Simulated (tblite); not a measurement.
Run report: C₂H₇BGeO, geometry relaxation (part 1 of 3)

- system: C₂H₇BGeO
- method: IPEA1-xTB, R-SCC (tblite 0.8.0)

The geometry: force field.

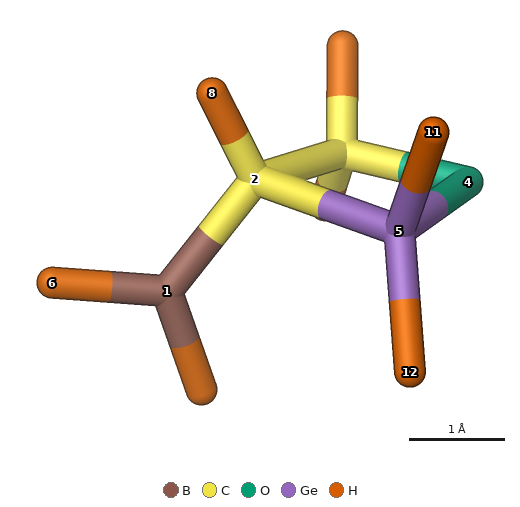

Fig. 1: The input geometry (stick view, seen at a tilt; atoms are numbered from 1 in the order of the input). Sticks mark near contacts.

### Summary

- outcome: converged
- total energy: −17.316263 hartree
- basis functions: 43
- largest force: 0.001 eV/Å
- HOMO: −12.76 eV
- LUMO: −8.32 eV
- dipole moment: 2.21 D
- hardware: 1 thread of Intel Xeon (Sapphire Rapids), 16 GiB of memory available, shared host
- wall time: 1.4 s
- peak memory: 0.081 GiB

### Notes

Also noted for this run: bonds changed in the optimisation.

### Input (xtb_job.py)
```python
import json
import numpy as np
from tblite.interface import Calculator
from tblite.interface import symbols_to_numbers
from scipy.optimize import minimize

symbols = list(map(str, np.loadtxt("geom.xyz", skiprows=2, usecols=0, dtype=str, ndmin=1)))
numbers = np.array(symbols_to_numbers(symbols))
positions = np.loadtxt("geom.xyz", skiprows=2, usecols=(1, 2, 3), ndmin=2) / 0.52917721

calc = Calculator("IPEA1-xTB", numbers, positions, charge=0, uhf=0)
calc.set("verbosity", 0)
calc.set("accuracy", 0.01)
last, frames, energies, grads = [None], [], [], []

def fun(x):
    calc.update(x.reshape(-1, 3))
    last[0] = calc.singlepoint(last[0])
    return float(last[0].get('energy')), last[0].get('gradient').ravel()

def show(x):
    e, g = fun(x)
    frames.append(x.reshape(-1, 3).tolist())
    energies.append(e)
    grads.append(g.reshape(-1, 3).tolist())
    print(f"{len(energies) - 1:4d} {e:16.9f} {np.abs(g).max():12.3e} {np.linalg.norm(g):12.3e}")

print("step      energy/Eh       max grad     grad norm")
show(positions.ravel())
opt = minimize(fun, positions.ravel(), jac=True, method="BFGS", callback=show, options={"gtol": 3e-05, "maxiter": 500})
print("converged:", opt.success, "-", opt.message)
fun(opt.x)
res = last[0]
final = opt.x.reshape(-1, 3)
print("final geometry (angstrom)")
for s, p in zip(symbols, final * 0.529177210903):
    print(f"{s:<2} {p[0]:12.6f} {p[1]:12.6f} {p[2]:12.6f}")
print(f"Total energy: {res.get('energy') * 2625.4996:.8f} kJ/mol")
eps = np.atleast_2d(res.get("orbital-energies")) * 27.211386
occ = np.atleast_2d(res.get("orbital-occupations"))
filled = occ.sum(axis=0) if eps.shape[0] == 1 else occ[0]
homo = np.nonzero(filled > 0.5)[0].max()
print(f"HOMO {eps[0, homo]:.4f} eV")
if homo + 1 < eps.shape[1]:
    print(f"LUMO {eps[0, homo + 1]:.4f} eV, gap {eps[0, homo + 1] - eps[0, homo]:.4f} eV")
mu = res.get("dipole") * 2.541746
print(f"Dipole moment: {np.linalg.norm(mu):.4f} D, components " + " ".join(f"{c:.4f}" for c in mu))
q = res.get("charges")
print("Charges:", " ".join(f"{s}{i + 1}={c:+.4f}" for i, (s, c) in enumerate(zip(symbols, q))))
out = {k: np.asarray(res.get(k)).tolist() for k in ("energy", "gradient", "charges", "dipole", "orbital-energies", "orbital-occupations")}
out.update(symbols=symbols, positions=(positions * 0.529177210903).tolist(), final=final.tolist(), frames=frames, step_energies=energies, grads=grads, success=bool(opt.success))
json.dump(out, open("results.json", "w"))
```

### File geom.xyz
```
12

B     -1.415000     0.728300    -0.385500
C     -0.377400     0.008500     0.480800
C      0.958800     0.696500     0.515200
O      1.849100    -0.246000    -0.173400
Ge     0.434600    -1.419500    -0.495700
H     -2.543300     0.981400     0.039500
H     -1.170800     1.155900    -1.480500
H     -0.700200    -0.287000     1.475200
H      1.026500     1.693300     0.048100
H      1.358100     0.796400     1.597600
H      0.580700    -2.708600     0.377100
H      0.075700    -1.454300    -1.964500
```

Command:
```bash
python xtb_job.py
```

### Log
```
step      energy/Eh       max grad     grad norm
   0    -17.266067778    5.594e-02    1.244e-01
   1    -17.276871470    2.684e-02    5.833e-02
   2    -17.281096383    1.425e-02    3.974e-02
   3    -17.283128799    2.016e-02    3.626e-02
   4    -17.285722659    1.955e-02    3.334e-02
   5    -17.287355950    1.172e-02    2.999e-02
   6    -17.288811730    1.149e-02    2.731e-02
   7    -17.290015310    1.238e-02    2.660e-02
   8    -17.291180887    1.499e-02    2.562e-02
   9    -17.292191549    1.092e-02    2.261e-02
  10    -17.293036141    9.804e-03    2.088e-02
  11    -17.293834619    7.620e-03    2.223e-02
  12    -17.294903591    1.087e-02    2.417e-02
  13    -17.296054741    1.090e-02    2.487e-02
  14    -17.297175254    1.019e-02    2.657e-02
  15    -17.298558893    1.096e-02    3.055e-02
  16    -17.300491272    1.711e-02    3.639e-02
  17    -17.302896441    2.063e-02    4.076e-02
  18    -17.305528511    1.901e-02    4.134e-02
  19    -17.308134210    1.523e-02    3.676e-02
  20    -17.310324602    1.449e-02    3.163e-02
  21    -17.311766942    1.301e-02    2.886e-02
  22    -17.312721138    1.645e-02    3.465e-02
  23    -17.313734206    1.051e-02    2.156e-02
  24    -17.314243696    6.167e-03    1.435e-02
  25    -17.314747905    4.724e-03    1.262e-02
  26    -17.315015517    4.274e-03    1.259e-02
  27    -17.315347185    3.741e-03    1.157e-02
  28    -17.315562967    4.133e-03    1.004e-02
  29    -17.315741739    3.376e-03    8.341e-03
  30    -17.315853287    2.840e-03    6.602e-03
  31    -17.315919169    1.626e-03    4.996e-03
  32    -17.315957364    1.750e-03    4.361e-03
  33    -17.315993309    1.802e-03    4.476e-03
  34    -17.316036340    2.144e-03    4.867e-03
  35    -17.316082041    1.718e-03    4.800e-03
  36    -17.316120147    1.482e-03    4.131e-03
  37    -17.316147600    1.282e-03    3.481e-03
  38    -17.316168668    9.467e-04    3.063e-03
  39    -17.316185306    1.004e-03    2.670e-03
  40    -17.316196792    9.616e-04    2.268e-03
  41    -17.316205063    8.150e-04    2.043e-03
  42    -17.316212958    7.667e-04    2.029e-03
  43    -17.316221476    8.046e-04    2.059e-03
  44    -17.316229143    8.096e-04    1.869e-03
  45    -17.316234574    6.701e-04    1.537e-03
  46    -17.316238387    5.099e-04    1.342e-03
  47    -17.316241794    6.258e-04    1.286e-03
  48    -17.316244878    4.748e-04    1.193e-03
  49    -17.316247122    4.443e-04    9.864e-04
  50    -17.316248620    2.786e-04    8.435e-04
  51    -17.316249938    4.473e-04    8.552e-04
  52    -17.316251468    4.698e-04    9.313e-04
  53    -17.316253048    3.507e-04    8.939e-04
  54    -17.316254256    2.756e-04    7.201e-04
  55    -17.316255058    2.814e-04    6.149e-04
  56    -17.316255760    3.644e-04    6.271e-04
  57    -17.316256509    3.103e-04    6.278e-04
  58    -17.316257103    2.168e-04    4.778e-04
  59    -17.316257383    1.159e-04    2.894e-04
  60    -17.316257500    8.775e-05    2.423e-04
  61    -17.316257613    8.749e-05    2.774e-04
  62    -17.316257789    1.633e-04    3.394e-04
  63    -17.316258022    1.905e-04    3.532e-04
  64    -17.316258196    1.157e-04    2.788e-04
  65    -17.316258309    8.349e-05    2.337e-04
  66    -17.316258415    1.018e-04    2.752e-04
  67    -17.316258591    2.088e-04    3.759e-04
  68    -17.316258890    3.069e-04    4.960e-04
  69    -17.316259380    3.766e-04    6.009e-04
  70    -17.316260072    3.520e-04    6.208e-04
  71    -17.316260526    1.919e-04    4.873e-04
  72    -17.316260871    1.531e-04    3.708e-04
  73    -17.316261135    1.911e-04    4.013e-04
  74    -17.316261460    2.998e-04    4.747e-04
  75    -17.316261860    2.993e-04    4.686e-04
  76    -17.316262177    1.597e-04    3.346e-04
  77    -17.316262335    1.055e-04    2.401e-04
  78    -17.316262432    9.368e-05    2.447e-04
  79    -17.316262562    1.653e-04    2.822e-04
  80    -17.316262731    1.806e-04    2.880e-04
  81    -17.316262871    1.107e-04    2.181e-04
  82    -17.316262941    6.607e-05    1.599e-04
  83    -17.316262983    6.398e-05    1.584e-04
  84    -17.316263040    8.704e-05    1.836e-04
  85    -17.316263123    1.077e-04    2.059e-04
  86    -17.316263207    7.691e-05    1.919e-04
  87    -17.316263268    8.098e-05    1.665e-04
  88    -17.316263317    6.691e-05    1.631e-04
  89    -17.316263374    8.083e-05    1.690e-04
  90    -17.316263433    8.335e-05    1.460e-04
  91    -17.316263467    4.339e-05    8.527e-05
  92    -17.316263478    1.985e-05    5.111e-05
converged: True - Optimization terminated successfully.
final geometry (angstrom)
B     -1.350275     0.466217    -0.426626
C     -0.355919     0.429781     0.740787
C      1.119487     0.787609     0.630384
O      1.693144    -0.295990    -0.132967
Ge     0.141733    -1.187873    -0.589269
H     -2.476099     0.085563    -0.245495
H     -1.114541     1.105697    -1.422627
H     -0.590053    -0.032808     1.705811
H      1.282910     1.738036     0.115916
H      1.595072     0.841148     1.612999
H      0.034918    -2.509350     0.094106
H      0.096423    -1.483129    -2.049119
Total energy: -45463.84283393 kJ/mol
HOMO -12.7605 eV
LUMO -8.3198 eV, gap 4.4407 eV
Dipole moment: 2.2115 D, components 0.0201 -0.0410 2.2110
Charges: B1=-0.1229 C2=+0.0377 C3=+0.0719 O4=-0.2513 Ge5=-0.0884 H6=+0.0133 H7=+0.0146 H8=+0.0905 H9=+0.0590 H10=+0.0589 H11=+0.0502 H12=+0.0665
```

### Trajectory as extended XYZ (Å, eV, eV/Å), 40 of the 93 frames kept, from step=0 to step=92
```
12
Properties=species:S:1:pos:R:3:forces:R:3 step=0 energy=-469.83364
B    -1.4150    0.7283   -0.3855   -1.9873   0.7934  -0.0577
C    -0.3774    0.0085    0.4808   -2.0862   1.8932   1.2684
C     0.9588    0.6965    0.5152    2.8766   0.0624   1.8441
O     1.8491   -0.2460   -0.1734    0.0847  -0.0778  -0.3678
Ge    0.4346   -1.4195   -0.4957    0.9880  -1.7364  -0.4846
H    -2.5433    0.9814    0.0395    0.7966  -0.5791  -0.4662
H    -1.1708    1.1559   -1.4805    0.2132  -0.0642   0.0973
H    -0.7002   -0.2870    1.4752   -0.1797  -0.1637   0.6925
H     1.0265    1.6933    0.0481   -0.0993  -0.5364   0.1786
H     1.3581    0.7964    1.5976   -0.9103   0.0510  -1.9751
H     0.5807   -2.7086    0.3771   -0.1366   0.9885  -1.3798
H     0.0757   -1.4543   -1.9645    0.4401  -0.6307   0.6503
12
Properties=species:S:1:pos:R:3:forces:R:3 step=2 energy=-470.24259
B    -1.4548    0.7463   -0.3882    0.0613   0.1512  -0.0790
C    -0.4114    0.0548    0.5043    0.0052   0.6478   0.3917
C     1.0076    0.6912    0.5401   -0.2691  -0.3504  -0.7327
O     1.8519   -0.2504   -0.1819    0.1418  -0.2908  -0.1562
Ge    0.4552   -1.4461   -0.5009    0.1055   0.6913   0.1620
H    -2.5339    0.9678    0.0295   -0.7113  -0.2400  -0.0753
H    -1.1657    1.1544   -1.4775    0.0863   0.0222   0.0445
H    -0.7072   -0.2917    1.4980   -0.1574   0.0662   0.4006
H     1.0266    1.6784    0.0544    0.2081  -0.3597   0.1621
H     1.3432    0.7986    1.5634    0.2298   0.0849   0.3280
H     0.5776   -2.6860    0.3418   -0.0346   0.1693  -0.7058
H     0.0877   -1.4725   -1.9490    0.3343  -0.5921   0.2600
12
Properties=species:S:1:pos:R:3:forces:R:3 step=5 energy=-470.41292
B    -1.4768    0.7662   -0.3860    0.0429  -0.1321   0.3148
C    -0.4318    0.1231    0.5478    0.1644  -0.4635  -0.0828
C     1.0209    0.6650    0.5256   -0.0772   0.3009   0.4666
O     1.8652   -0.2754   -0.1988   -0.0011   0.1468   0.1747
Ge    0.4662   -1.3937   -0.4911   -0.6028   0.5126   0.0746
H    -2.5869    0.9352    0.0114   -0.2439  -0.2904  -0.2977
H    -1.1550    1.1579   -1.4735   -0.0136   0.0930   0.1109
H    -0.7215   -0.2808    1.5386    0.0821   0.4156  -0.1614
H     1.0478    1.6471    0.0625    0.2813   0.1426  -0.2822
H     1.3535    0.8027    1.5563    0.3297  -0.1735   0.0230
H     0.5725   -2.6662    0.2647   -0.0611  -0.2064  -0.1425
H     0.1228   -1.5363   -1.9236    0.0994  -0.3455  -0.1980
12
Properties=species:S:1:pos:R:3:forces:R:3 step=7 energy=-470.48528
B    -1.4850    0.7696   -0.3707   -0.1752  -0.0779  -0.0090
C    -0.4326    0.1366    0.5656    0.0274   0.0189  -0.1139
C     1.0228    0.6671    0.5367    0.3135   0.3511   0.2298
O     1.8706   -0.2798   -0.1971   -0.2671   0.2921   0.3126
Ge    0.4403   -1.3441   -0.4834   -0.3785  -0.6364  -0.2396
H    -2.6270    0.9027   -0.0135    0.2329  -0.3304  -0.3078
H    -1.1508    1.1643   -1.4638   -0.0971   0.0396   0.3466
H    -0.7249   -0.2540    1.5526    0.0651   0.2254   0.0471
H     1.0735    1.6383    0.0530    0.1447   0.1941  -0.1352
H     1.3776    0.7963    1.5579    0.2571  -0.0915   0.1130
H     0.5661   -2.6650    0.2167   -0.1379   0.1214  -0.1282
H     0.1462   -1.5870   -1.9200    0.0151  -0.1063  -0.1155
12
Properties=species:S:1:pos:R:3:forces:R:3 step=9 energy=-470.54450
B    -1.4946    0.7653   -0.3588    0.0240  -0.1321  -0.1920
C    -0.4272    0.1458    0.5729    0.0518   0.5615   0.1401
C     1.0331    0.6858    0.5540    0.0946   0.0432  -0.1573
O     1.8595   -0.2709   -0.1803   -0.3900  -0.1512   0.0399
Ge    0.4004   -1.3317   -0.4894    0.1629  -0.5143  -0.2434
H    -2.6492    0.8604   -0.0478    0.1730  -0.3406  -0.1254
H    -1.1528    1.1724   -1.4395   -0.0596   0.1106   0.1666
H    -0.7232   -0.2206    1.5638    0.0640   0.0243   0.1524
H     1.1014    1.6437    0.0389    0.0202   0.1698   0.1856
H     1.4114    0.7872    1.5688    0.0823   0.1303   0.1322
H     0.5540   -2.6620    0.1770   -0.1602   0.0312   0.0479
H     0.1640   -1.6306   -1.9258   -0.0631   0.0674  -0.1466
12
Properties=species:S:1:pos:R:3:forces:R:3 step=12 energy=-470.61830
B    -1.4990    0.7418   -0.3580    0.2871  -0.2256  -0.0293
C    -0.4140    0.2103    0.6008    0.0228   0.0147   0.1749
C     1.0521    0.7128    0.5701   -0.1375  -0.1363   0.0369
O     1.8103   -0.2827   -0.1617    0.0740  -0.2392  -0.2333
Ge    0.3605   -1.3430   -0.5154   -0.1219   0.5591   0.1183
H    -2.6649    0.7628   -0.1045    0.0210  -0.4429   0.0528
H    -1.1581    1.2002   -1.4009    0.1044   0.2515  -0.3254
H    -0.7110   -0.1722    1.5908    0.1749   0.0199  -0.0304
H     1.1415    1.6681    0.0437    0.0341   0.0140   0.3094
H     1.4600    0.7918    1.5863   -0.1335   0.2074  -0.2373
H     0.5198   -2.6649    0.1356   -0.1987  -0.2349   0.2900
H     0.1795   -1.6801   -1.9529   -0.1265   0.2122  -0.1265
12
Properties=species:S:1:pos:R:3:forces:R:3 step=14 energy=-470.68012
B    -1.4824    0.7030   -0.3680    0.1640  -0.1063  -0.1648
C    -0.4006    0.2759    0.6347   -0.1437  -0.4022  -0.0803
C     1.0631    0.7291    0.5805    0.0503  -0.1273   0.0463
O     1.7633   -0.3079   -0.1588    0.4026   0.3097  -0.0622
Ge    0.3239   -1.3412   -0.5372   -0.5239   0.4118   0.2414
H    -2.6624    0.6461   -0.1489    0.2824  -0.4936   0.0460
H    -1.1584    1.2414   -1.3854    0.1120   0.0600  -0.1827
H    -0.6865   -0.1335    1.6135    0.1406  -0.0200   0.0425
H     1.1742    1.6953    0.0739    0.0647  -0.1932   0.0921
H     1.4911    0.8130    1.5890   -0.1028   0.0219  -0.2377
H     0.4733   -2.6798    0.1287   -0.3233   0.2429   0.0518
H     0.1782   -1.6964   -1.9880   -0.1230   0.2963   0.2076
12
Properties=species:S:1:pos:R:3:forces:R:3 step=17 energy=-470.83580
B    -1.4177    0.6078   -0.4218   -0.1950   0.0317  -0.2124
C    -0.3837    0.3423    0.6768    0.1077  -0.0521  -0.2260
C     1.0798    0.7435    0.5924    0.1705   0.1636  -0.0917
O     1.7181   -0.3178   -0.1653   -0.0422   0.3474   0.0599
Ge    0.2025   -1.3005   -0.5495    0.0025  -0.1829   0.0163
H    -2.5936    0.3707   -0.2148    0.6179  -0.2026  -0.1866
H    -1.1468    1.3176   -1.3818   -0.0061  -0.6791   0.3947
H    -0.6200   -0.0796    1.6547   -0.1792  -0.2027   0.1257
H     1.2302    1.7284    0.1444   -0.0624  -0.1257  -0.5713
H     1.5278    0.8566    1.5745    0.1590  -0.4426   0.4604
H     0.3385   -2.6702    0.1501   -0.4363   1.0607  -0.4478
H     0.1419   -1.6539   -2.0258   -0.1367   0.2844   0.6788
12
Properties=species:S:1:pos:R:3:forces:R:3 step=19 energy=-470.97832
B    -1.3866    0.5576   -0.4575    0.0326  -0.1114   0.3690
C    -0.3738    0.3522    0.6866    0.1225   0.5873   0.2602
C     1.0940    0.7533    0.6002    0.0645   0.2111   0.0291
O     1.7135   -0.2966   -0.1717   -0.4716  -0.2184  -0.0698
Ge    0.1214   -1.2525   -0.5413    0.7830  -0.1449  -0.2951
H    -2.5258    0.2045   -0.2565    0.2525   0.0139  -0.2332
H    -1.1347    1.3207   -1.3714   -0.0200  -0.6520   0.1557
H    -0.5922   -0.0616    1.6794   -0.2282  -0.1790  -0.1903
H     1.2594    1.7292    0.1484   -0.1431   0.1420  -0.5279
H     1.5514    0.8528    1.5811    0.1061  -0.4100   0.4244
H     0.2362   -2.6029    0.1358   -0.3331   0.5726  -0.1585
H     0.1140   -1.6117   -1.9992   -0.1650   0.1888   0.2364
```
